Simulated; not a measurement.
**From PBE to G0W0: SbAs (honeycomb multilayer)**

Wanted: the fundamental gap of SbAs (honeycomb multilayer) with a many-body correction, and what it costs.

Main program and level: unnamed code; PBE, then G0W0 on it, plane waves, PAW.

**1. The starting structure**

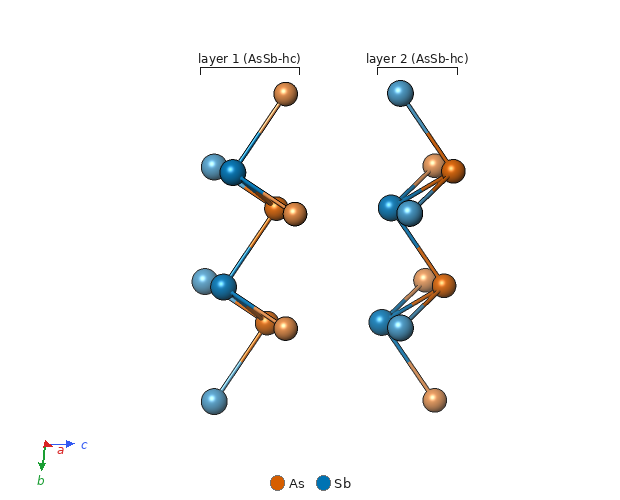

The cell as given, from the side, with the c axis across the page (arsenic orange, antimony blue). 1×2×1 cells are drawn. Some periodic images of atoms are drawn too.

The cell holds 4 atoms: 2 As and 2 Sb. Its edges and angles: a = 3.860 Å, b = 3.860 Å, c = 39.900 Å, α = 90.0°, β = 90.0°, γ = 120.0°. Regions: layer 1 (AsSb-hc), 2 atoms (1 As and 1 Sb); layer 2 (AsSb-hc), 2 atoms (1 As and 1 Sb). Vacuum lies along c.

The start is a generated structure, not a measured one. At the settings of the band run the largest force is still 0.07 eV/Å. Spin-orbit coupling is left out unless a step names it. The Coulomb interaction is cut off across the vacuum.

**2. Relaxation**

Gaps follow bond lengths, so the structure is brought to rest first.

This step: DFT, PBE-D3(BJ), plane waves, PAW; PAW set soft_1.

File input.yaml:

```yaml
crystal:
  lattice:
    - [3.86, 0.0, 0.0]
    - [-1.93, 3.3428580586, 0.0]
    - [0.0, 0.0, 39.9]
  atoms:
    - { symbol: As, position: [0.3333333333, 0.6666666667, 0.4586466166] }
    - { symbol: Sb, position: [0.6666666667, 0.3333333333, 0.4205513785] }
    - { symbol: As, position: [0.6666666667, 0.3333333333, 0.5794486215] }
    - { symbol: Sb, position: [0.3333333333, 0.6666666667, 0.5413533834] }
  periodic: [true, true, false]
kpoints:
  mp_grid: { grid: [6, 6, 1] }
hamiltonian:
  xc: pbe
  dispersion: d3bj
  pseudopotentials: { kind: paw, paw: { folder: soft_1 } }
scf:
  occupations: { method: fermi_dirac, width: 0.02 }
relax:
  f_tol: 0.01
  max_steps: 100
  cell: {}
```

Command:

```sh
dft run input.yaml --threads 4 --pin off --max-ram 17510MiB --backend cpu --events-out ev --progress --plain --runs-dir out
```

Numbers of over 12 decimals in the logs are rounded to 6 here.

What it wrote:

```text
Engine: dft, aarch64-unknown-linux-gnu
Pseudopotentials: kind: paw
Pseudopotential: As, paw, valence charge 15, recommended cutoff 420 eV (normal), soft_1/As.paw
Pseudopotential: Sb, paw, valence charge 15, recommended cutoff 420 eV (normal), soft_1/Sb.paw
Functional definition: PBE
  parameter kappa = 0.804
  parameter beta = 0.066725
  exchange = pbe_x(kappa = kappa, mu = beta*pi^2/3)
  correlation = pbe_c(beta = beta)
Crystal: 4 atoms, lattice volume = 514.847 Å³
Basis set: ecut = 420 eV, 10129 PW (Γ), exchange–correlation on 54×54×540 points (8 copies of the dense FFT grid, shifted against one another)
Bands: 36, of which v1, the nominal top of the filled ones, is band 30 counted from 1 (29 counted from 0)
Symmetry: 6 space group operations
Space group: P3m1 (ITA 156), of the structure as read, at distance tolerance 8.0e-5 Å
k-points: 7 of 36 (time reversal used)
Non-local potential: As, projectors of the file, l = 0: 2, l = 1: 2, l = 2: 3, l = 3: 1
Non-local potential: Sb, projectors of the file, l = 0: 2, l = 1: 2, l = 2: 2, l = 3: 1
PAW form: soft (Blöchl's): semilocal exchange-correlation on the pseudo side does not see the compensation charge
PAW one-centre angular grid: As, 590 points (default); XC on 64 Gauss nodes
PAW one-centre angular grid: Sb, 590 points (default); XC on 64 Gauss nodes
Initial density: superposition of atomic densities (neutral atoms: chi_scale 0, normalization atom)
Initial wavefunctions: pseudopotential atomic-orbital guess
Functional: x = pbe(κ = 0.804, μ = 0.219515), c = pbe(β = 0.066725)
iter 1 solved again at ethr=2.65e-3 eV; its pass at ethr=3.10e-3 eV (dr2=1.59e0 eV) is discarded
SCF iter   1: F=—  HF=-22682.382569 eV  |F-HF|=—  |Δ(HF+E_count)|=         —  Δρ=1.17e-2  dr2=1.63e0  ethr=2.65e-3  ⟨swp⟩=1.1  Hψ=1794  notcnv=0
preconditioner: auto → Resta (q_TF=auto, 1.907 Å⁻¹)  ε∞=1.8  [insulator: Δε(μ)=0.613 eV  Ē_g=8.080 eV  σ=0.020 eV  W_gap=1.00  n_scr=54 (ndim 8)  ℏωp=7.3 eV  f_vac=0.735  D(μ)=0.00/eV (n_scr^D=0)  ε∞_Penn≈1.8  vacuum switching on, ρ_ref=4.7e-3 e/Å³]
SCF iter   2: F=—  HF=-22682.766735 eV  |F-HF|=—  |Δ(HF+E_count)|=   3.84e-1  Δρ=9.49e-3  dr2=1.35e1  ethr=2.65e-3  ⟨swp⟩=6.0  Hψ=560  notcnv=0  defer=5  recentre
preconditioner: auto → LDOS  [insulator: Δε(μ)=0.145 eV  Ē_g=7.947 eV  σ=0.020 eV  W_gap=0.95  n_scr=54 (ndim 8)  ℏωp=7.3 eV  f_vac=0.737  D(μ)=0.89/eV (n_scr^D=6)  ε∞_Penn≈1.8  β→1.0]
SCF iter   3: F=—  HF=-22682.257634 eV  |F-HF|=—  |Δ(HF+E_count)|=   5.09e-1  Δρ=8.30e-3  dr2=6.74e-1  ethr=2.65e-3  ⟨swp⟩=4.3  Hψ=450  notcnv=0  defer=9
SCF iter   4: F=—  HF=-22682.181463 eV  |F-HF|=—  |Δ(HF+E_count)|=   7.62e-2  Δρ=3.03e-3  dr2=7.78e-2  ethr=1.12e-3  ⟨swp⟩=3.1  Hψ=419  notcnv=0  defer=9
SCF iter   5: F=—  HF=-22682.168237 eV  |F-HF|=—  |Δ(HF+E_count)|=   1.32e-2  Δρ=6.10e-4  dr2=2.39e-2  ethr=1.30e-4  ⟨swp⟩=3.9  Hψ=400  notcnv=0  defer=9
SCF iter   6: F=—  HF=-22682.166861 eV  |F-HF|=—  |Δ(HF+E_count)|=   1.38e-3  Δρ=3.60e-4  dr2=1.08e-2  ethr=3.99e-5  ⟨swp⟩=3.6  Hψ=342  notcnv=0  defer=9
SCF iter   7: F=—  HF=-22682.165897 eV  |F-HF|=—  |Δ(HF+E_count)|=   9.64e-4  Δρ=1.38e-4  dr2=7.45e-4  ethr=1.79e-5  ⟨swp⟩=5.0  Hψ=378  notcnv=0  defer=9
SCF iter   8: F=—  HF=-22682.165830 eV  |F-HF|=—  |Δ(HF+E_count)|=   6.71e-5  Δρ=4.27e-5  dr2=8.30e-5  ethr=1.24e-6  ⟨swp⟩=2.9  Hψ=337  notcnv=0  defer=9
SCF iter   9: F=—  HF=-22682.165830 eV  |F-HF|=—  |Δ(HF+E_count)|=   1.44e-7  Δρ=1.25e-5  dr2=1.57e-6  ethr=1.38e-7  ⟨swp⟩=3.0  Hψ=350  notcnv=0  defer=9
SCF iter  10: F=-22682.165830 eV  HF=-22682.165830 eV  |F-HF|=6.15e-8  |Δ(HF+E_count)|=   1.04e-7  Δρ=3.50e-6  dr2=7.13e-8  ethr=1.67e-10  ⟨swp⟩=5.6  Hψ=1469  notcnv=0
SCF 1 converged in 10 iterations: F = -22682.165830 eV  dr2 = 7.13e-8
  greatest PAW one-centre occupation: 0.999 electrons in one spin orbital (limit 2), on the As atom at site 2 (counted from 0), in its partial waves of l = 2
relax step   1: F+E_penalty+E_count = -22682.16582996 eV  Δ(F+E_penalty+E_count) = +0.000e0 eV  max|allowed force component| = 4.882e-1 eV/Å  Δτ_max = 0.0000 Å  P = -0.446 N/m  Ω = 514.847 Å³  fix = [c, alpha, beta]  reactions: c +0.000 N/m  (10 SCF iters, dr2 threshold 1.00e-7 eV, accepted)
[...]
relax step   2: F+E_penalty+E_count = -22682.21511599 eV  Δ(F+E_penalty+E_count) = -4.929e-2 eV  max|allowed force component| = 6.793e-1 eV/Å  Δτ_max = 0.1945 Å  P = +0.330 N/m  Ω = 515.635 Å³  energy of the carried Pulay correction = -2.142e-5 eV  fix = [c, alpha, beta]  reactions: c +0.000 N/m  (8 SCF iters, dr2 threshold 4.00e-7 eV, accepted)
[...]
relax step   3: F+E_penalty+E_count = -22682.25647984 eV  Δ(F+E_penalty+E_count) = -4.136e-2 eV  max|allowed force component| = 7.726e-2 eV/Å  Δτ_max = 0.0809 Å  P = -0.499 N/m  Ω = 513.970 Å³  energy of the carried Pulay correction = +2.386e-5 eV  fix = [c, alpha, beta]  reactions: c -0.000 N/m  (8 SCF iters, dr2 threshold 4.00e-7 eV, accepted)
[...]
relax step   4: F+E_penalty+E_count = -22682.26197957 eV  Δ(F+E_penalty+E_count) = -5.500e-3 eV  max|allowed force component| = 2.136e-2 eV/Å  Δτ_max = 0.0735 Å  P = -0.531 N/m  Ω = 512.494 Å³  energy of the carried Pulay correction = +6.412e-5 eV  fix = [c, alpha, beta]  reactions: c -0.000 N/m  (7 SCF iters, dr2 threshold 3.73e-7 eV, accepted)
[...]
relax step   5: F+E_penalty+E_count = -22682.26326344 eV  Δ(F+E_penalty+E_count) = -1.284e-3 eV  max|allowed force component| = 1.467e-2 eV/Å  Δτ_max = 0.0171 Å  P = -0.373 N/m  Ω = 510.748 Å³  energy of the carried Pulay correction = +1.119e-4 eV  fix = [c, alpha, beta]  reactions: c -0.000 N/m  (6 SCF iters, dr2 threshold 2.65e-7 eV, accepted)
[...]
relax step   6: F+E_penalty+E_count = -22682.26436170 eV  Δ(F+E_penalty+E_count) = -1.098e-3 eV  max|allowed force component| = 7.243e-3 eV/Å  Δτ_max = 0.0024 Å  P = -0.033 N/m  Ω = 507.389 Å³  energy of the carried Pulay correction = +2.042e-4 eV  fix = [c, alpha, beta]  reactions: c -0.000 N/m  (6 SCF iters, dr2 threshold 1.30e-7 eV, accepted)
[...]
relax step   7: F+E_penalty+E_count = -22682.26415688 eV  Δ(F+E_penalty+E_count) = +2.048e-4 eV  max|allowed force component| = 7.138e-3 eV/Å  Δτ_max = 0.0000 Å  P = -0.034 N/m  Ω = 507.389 Å³  fix = [c, alpha, beta]  reactions: c -0.000 N/m  stress off target by 3.37e-2 N/m on what of the cell is left free  SCF on the basis re-selected at this cell (its energy is not comparable with the rows above)  (8 SCF iters)
basis re-selected at this cell: Δ(F+E_penalty+E_count) = +2.048e-4 eV, ΔP = -0.001 N/m vs the last step (what re-selecting the basis moved, of the pressure what is left beyond the Pulay correction that the steps carried, after the strain that the cell walked since its last selection, with what the two solves' SCF thresholds leave and, on support functions, any second-order correction that the steps lacked; it is no m [...]
SCF converged after 8 iterations
Free energy (F): -22682.264157 eV
Harris-Foulkes:  -22682.264157 eV  (|F-HF|=2.18e-11)
Internal energy: -22682.264157 eV  (E = F + TS)
E sigma→0 (E₀):  -22682.264157 eV
Fermi energy:    -4.457514 eV
--- Per-component energies (eV) ---
  E_band       = -1671.233553
  E_kinetic    = 517.394325
  E_local      = -180390.931027  (includes V_loc(G=0)·N_el)
  E_nonlocal   = -6.743835
  E_hartree    = 89736.609001
  E_xc         = -336.592693
  E_vxc        = -326.148147  (∫ρ·V_xc dr)
  E_paw        = -13113.701100  (= ΣΔE_a)
  E_vpaw       = -938.022952  (= ΣTr[D̂ρ^β])
  E_aug_tail   = 0.000265  (compensation charges beyond the density's cutoff)
  E_ewald      = 80912.779471
  E_disp       = -1.078564  (pairwise vdW)
  E_smearing   = -0.000000  (= −TS)
  E_closure    = 0.000000  (closes the sum)
  Σ components = -22682.264157   (vs F -22682.264157, Δ=0.00e0)
--- Forces (eV/Å), atoms counted from 1 ---
  atom   1  As    -0.00000000    -0.00000000    -0.00713799
  atom   2  Sb     0.00000000     0.00000000     0.00680665
  atom   3  As     0.00000000     0.00000000    -0.00567274
  atom   4  Sb     0.00000000    -0.00000000     0.00600406
  max |Σ_I F_I| component: 1.64e-8 eV/Å
--- 2D stress c σ (N/m, compression-positive) ---
       -0.033665      -0.000000      -0.000000
       -0.000000      -0.033665       0.000000
       -0.000000       0.000000      -0.000000
  P = ½ c Tr σ = -0.0337 N/m
--- Relaxed structure (6 steps of the walk, 6 accepted, 1 SCFs on fresh bases) ---
  F+E_penalty+E_count = -22682.26415688 eV   max|allowed force component| = 7.138e-3 eV/Å   (the final SCF, on the basis selected at the relaxed cell)
  cell:  # Å, volume = 507.3888 Å³
    - [3.831940, -2.076870071286948e-18, 0]
    - [-1.915970, 3.318557, 0]
    - [0, 0, 39.9]
  atoms:
    - { symbol: As, position: [0.333333, 0.666667, 0.451289] }
    - { symbol: Sb, position: [0.666667, 0.333333, 0.413283] }
    - { symbol: As, position: [0.666667, 0.333333, 0.586714] }
    - { symbol: Sb, position: [0.333333, 0.666667, 0.548713] }
```

The job ended after 32 s (4 threads of Arm Neoverse N1, shared host; peak memory 0.79 GiB).

Step by step:

```
step  energy less that of the first step (eV)  largest force component (eV/Å)  volume (Å³)
   1                                   0.0000                          0.4882       514.85
   2                                  -0.0493                          0.6793       515.64
   3                                  -0.0906                          0.0773       513.97
   4                                  -0.0961                          0.0214       512.49
   5                                  -0.0974                          0.0147       510.75
   6                                  -0.0985                          0.0072       507.39
  7*                                  -0.0983                          0.0071       507.39
```

Relaxation steps marked * repeat the geometry before them on a plane-wave basis chosen anew for their cell, so energy and pressure can jump there.

Forces are held to the 6 operations that the run works with; a distortion that breaks them can't arise in this run.

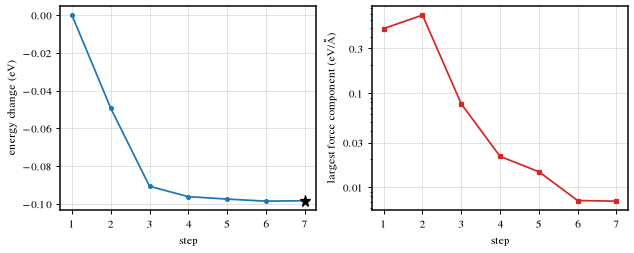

Energy and largest force along the relaxation. Stars mark steps on a basis chosen anew.

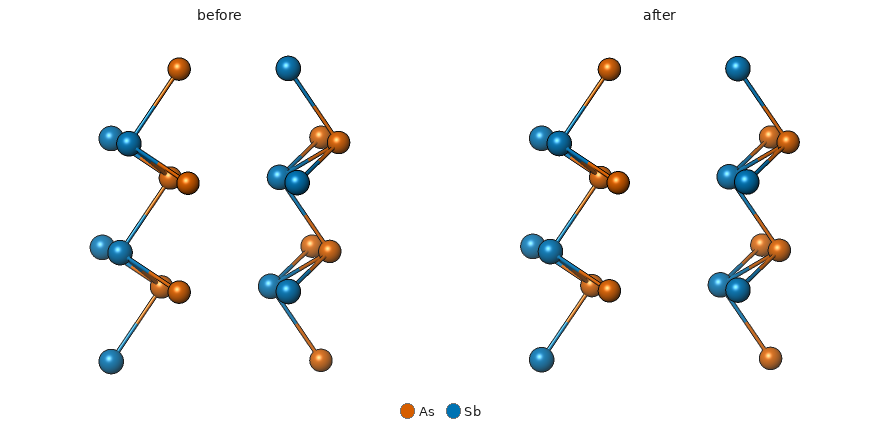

Before and after, at one scale.

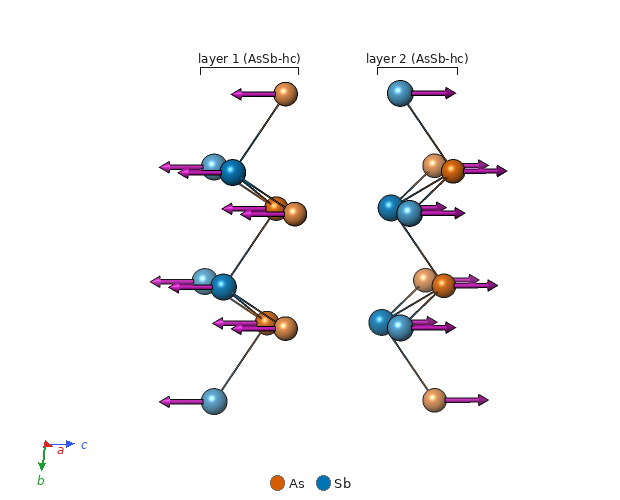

Displacements in the relaxation, exaggerated, measured against the changing cell; the longest in the cell stands for 0.29 Å. 1×2×1 cells are drawn. Some periodic images of atoms are drawn too.

```
cell as run  before  after  change
      a (Å)   3.860  3.832  -0.7 %
      b (Å)   3.860  3.832  -0.7 %
```

The atoms that moved most (Å, along periodic axes as changes of fractional coordinates times the final cell, across vacuum about the mean position):

```
atom     dx     dy      dz  length
 Sb4  0.000  0.000   0.294   0.294
 As1  0.000  0.000  -0.294   0.294
 Sb2  0.000  0.000  -0.290   0.290
 As3  0.000  0.000   0.290   0.290
```

The relaxed structure:

```xyz
4
Lattice="3.8319 0.0000 0.0000 -1.9160 3.3186 0.0000 0.0000 0.0000 39.9000" Properties=species:S:1:pos:R:3
As    0.0000    2.2124   18.0064
Sb    1.9160    1.1062   16.4900
As    1.9160    1.1062   23.4099
Sb    0.0000    2.2124   21.8937
```

**3. The PBE band structure**

The cheap functional maps the bands first; the places of the edges decide which points the dearer methods must see.

This step: DFT, PBE, plane waves, PAW; PAW set soft_1.

The cell differs from the one that the last finished run ended in (c 39.900 → 37.000 Å).

File input.yaml:

```yaml
crystal:
  lattice:
    - [3.8319398262, 0.0, 0.0]
    - [-1.9159699131, 3.3185572352, 0.0]
    - [0.0, 0.0, 37.0]
  atoms:
    - { symbol: As, position: [0.3333333333, 0.6666666667, 0.4474723202] }
    - { symbol: Sb, position: [0.6666666667, 0.3333333333, 0.4064877876] }
    - { symbol: As, position: [0.6666666667, 0.3333333333, 0.5935122124] }
    - { symbol: Sb, position: [0.3333333333, 0.6666666667, 0.5525328029] }
  periodic: [true, true, false]
kpoints:
  mp_grid: { grid: [6, 6, 1] }
  band_path:
    path:
      - [0, 0, 0]
      - [0.5, 0, 0]
      - [0.3333333333333, 0.3333333333333, 0]
      - [0, 0, 0]
    npoints: 10
hamiltonian:
  xc: pbe
  pseudopotentials: { kind: paw, paw: { folder: soft_1 } }
scf:
  occupations: { method: fermi_dirac, width: 0.02 }
  n_extra_bands: 5
output:
  eigenvalues: true
  forces: true
  stress: true
  write_density: true
  write_potential: true
  elf: true
  volumetric_format: npy
```

What it wrote:

```text
[...]
Crystal: 4 atoms, lattice volume = 470.511 Å³
Basis set: ecut = 420 eV, 9147 PW (Γ), exchange–correlation on 54×54×500 points (8 copies of the dense FFT grid, shifted against one another)
Bands: 35, of which v1, the nominal top of the filled ones, is band 30 counted from 1 (29 counted from 0)
Symmetry: 6 space group operations
[...]
k-points: 7 of 36 (time reversal used)
[...]
SCF iter  12: F=-22681.185596 eV  HF=-22681.185596 eV  |F-HF|=2.98e-8  |Δ(HF+E_count)|=   1.38e-8  Δρ=9.53e-7  dr2=3.85e-8  ethr=1.67e-10  ⟨swp⟩=10.4  Hψ=1944  notcnv=0
SCF 1 converged in 12 iterations: F = -22681.185596 eV  dr2 = 3.85e-8
[...]
NSCF: frozen V_eff on 31 k-points
WARN: The output density's exchange-correlation potential varies sharply where the density is thin. Do not read a vacuum level from v_tot or v_xc, or from such a field of the output density. On a cell that repeats whose density bears no net charge and no dipole along the vacuum's axis use v_es (v_loc + v_h of the components); under efield.dipole_correction with no amplitude use v_es + v_field, which holds any externa [...]
SCF converged after 12 iterations
Free energy (F): -22681.185596 eV
[...]
Internal energy: -22681.185596 eV  (E = F + TS)
E sigma→0 (E₀):  -22681.185596 eV
Fermi energy:    -4.457543 eV
[...]
--- Forces (eV/Å), atoms counted from 1 ---
  atom   1  As     0.00000000     0.00000000    -0.05420132
  atom   2  Sb     0.00000000     0.00000000    -0.06444067
  atom   3  As     0.00000000     0.00000000     0.04887506
  atom   4  Sb     0.00000000     0.00000000     0.06979655
  max |Σ_I F_I| component: 2.96e-5 eV/Å
--- 2D stress c σ (N/m, compression-positive) ---
        1.392751      -0.000000       0.000000
       -0.000000       1.392751       0.000000
        0.000000       0.000000       0.000000
  P = ½ c Tr σ = 1.3928 N/m
--- Band table (eV; the first three rows and the last of 7) ---
  k-point 0: bands = [... 26 lower, -5.1840, -5.1628, -4.9727, -4.9727, -3.4259, -2.9186, -1.8656, -1.8656, ... 1 higher]
  k-point 1: bands = [... 26 lower, -6.1036, -5.7684, -5.5582, -5.0550, -3.1268, -2.7901, -1.5740 (-1.5740°), -1.3855, ... 1 higher]
  k-point 2: bands = [... 26 lower, -6.5629, -6.3537, -6.2529, -5.6006, -3.9214, -3.3262, -1.9004, -1.2489, ... 1 higher]
  k-point 6: bands = [... 26 lower, -7.5005, -7.1108, -6.9029, -6.5620, -3.7079, -3.1988, -1.6622, -1.5319, ... 1 higher]
  ° read free of the cell's end (the report's vacuum.weakly_bound_levels)
```

The job ended after 17 s (4 threads; peak memory 0.88 GiB; 65 s of CPU time).

Numbers from this step:

- filled bands: 30
- gap: 1.051 eV
- valence top at: Γ
- conduction bottom at: k = (0.000, 0.333, 0.000)
- least direct gap: 1.477 eV
- cell height: 37 Å
- thickness between outer atoms: 6.920 Å
- ionisation potential (top face): 5.245 eV
- electron affinity (top face): 4.193 eV

The gap is indirect, with the least direct gap 0.43 eV higher.

The electronic bands at the labelled points (eV, zero at the top of the highest nominally filled band):

```
point  band 27  band 28  band 29  band 30  band 31  band 32  band 33  band 34
    Γ    -0.21    -0.19     0.00     0.00     1.55     2.05     3.11     3.11
    M    -1.94    -1.90    -1.69    -1.40     1.45     1.77     2.35     3.22
    K    -2.53    -2.14    -1.93    -1.59     1.26     1.77     3.31     3.44
    Γ    -0.21    -0.19     0.00     0.00     1.55     2.05     3.11     3.11
```

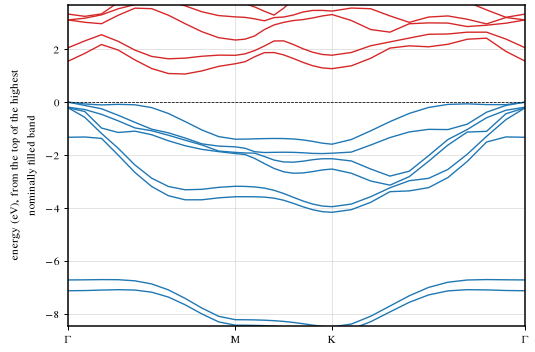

Electronic bands along the path; lines of filled and empty bands in two colours.

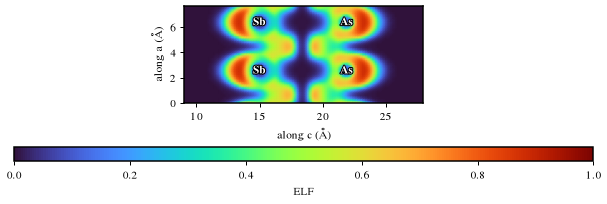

ELF in the ca plane at fractional y = 0.333, with atoms of Sb and As within 0.2 Å of it. It is the smooth field of the valence electrons, not physical close to the nuclei. The far vacuum is left out of the map.

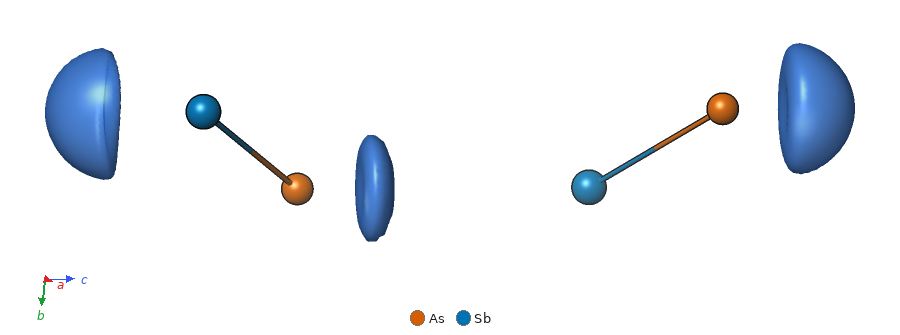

Surface of ELF = 0.8.

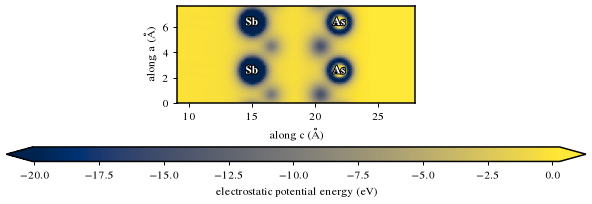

Electrostatic potential energy in the ca plane at fractional y = 0.333, with atoms of Sb and As within 0.2 Å of it. With pseudopotentials it is smooth inside the atoms' cores, unlike the true potential. The far vacuum is left out of the map.

[end of part 1 of 2]

[Paths, hosts, dates, memory and timing lines, banners, echoed tables and standing remarks are left out of the program output.]

[Logs are printed without paths, hosts, clocks, repeated set-up lines and the standing remarks that a program may print on its own settings, such as how far it seeks lower states.]

[Runs of the session that timed out or met a known fault of the program may be left out.]

[Cells called generated may have been cut or substituted from an entry of the Crystallography Open Database or the Materials Project.]

[Hosts, paths, dates, database ids (printed as entryN), source tags and the programs' standing remarks are cut or masked in the printed files.]
